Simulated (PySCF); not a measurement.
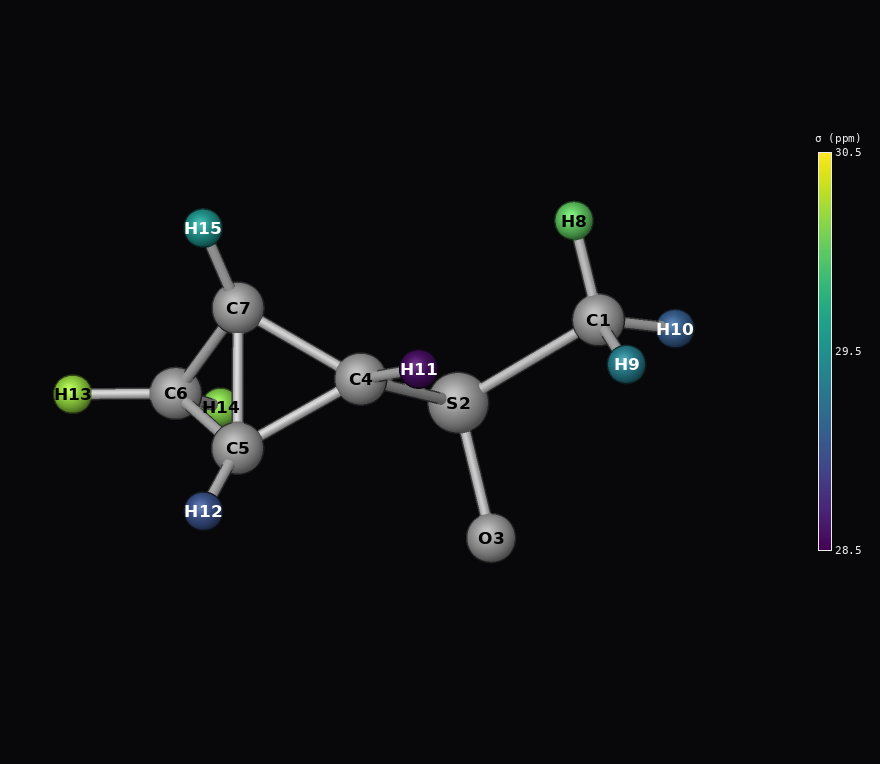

Atoms are coloured by their isotropic NMR shieldings (H only, the others grey). Geometry: an image of a reaction path computed with GFN2-xTB, not a minimum. Level of theory: GIAO PBE0/pcSseg-1 NMR shielding, non-relativistic, gas phase (PySCF 2.14.0).

Which H atom is the most shielded (lowest chemical shift)?

H13 (30.18 ppm).

Which H atom is the least shielded (highest chemical shift)?

H11 (28.58 ppm).

How wide is the range of H shifts?

1.60 ppm.

Give the isotropic NMR shieldings of the H atoms atom by atom.

| atom | σ (ppm) |
| --- | --- |
| H8 | 30.01 |
| H9 | 29.36 |
| H10 | 29.09 |
| H11 | 28.58 |
| H12 | 29.00 |
| H13 | 30.18 |
| H14 | 30.13 |
| H15 | 29.54 |

Timing: the PBE0/pcSseg-1 NMR shielding run behind this (15 atoms in its input) took 14 s of wall time on one thread of AMD EPYC 7R13, with a peak memory of 0.78 GiB. The host was shared, so the time is rough.
